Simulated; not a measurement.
# The potential across Pd(322)

A slab of Pd(322) between vacuum on both sides (PBE, 22 × 6 k-points in the plane). The curve is the electrostatic potential energy of an electron, averaged over planes parallel to the surface; zero is the Fermi level.

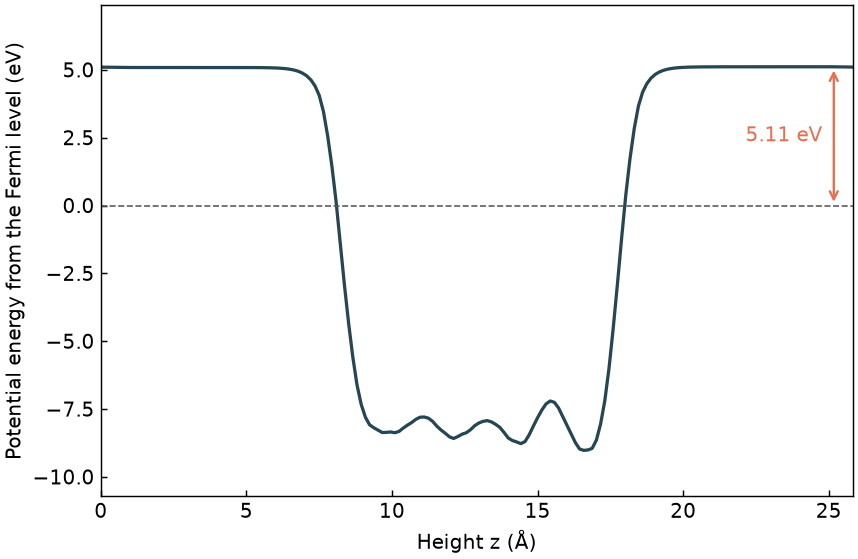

Away from the slab the potential is flat, and its height above the Fermi level is the work function: 5.11 eV on the upper face and 5.09 eV on the lower one. Near the atoms the curve depends on how their cores are smoothed; only its flat parts count here.

Unless a measurement is named, the values are calculated.

Measured cost: 5.3 min on 4 threads of Intel Xeon Platinum 8488C (Sapphire Rapids), shared host (SCF and DOS, PBE, Pd, 20 atoms, k-mesh 22×6×1, cutoff 420 eV).
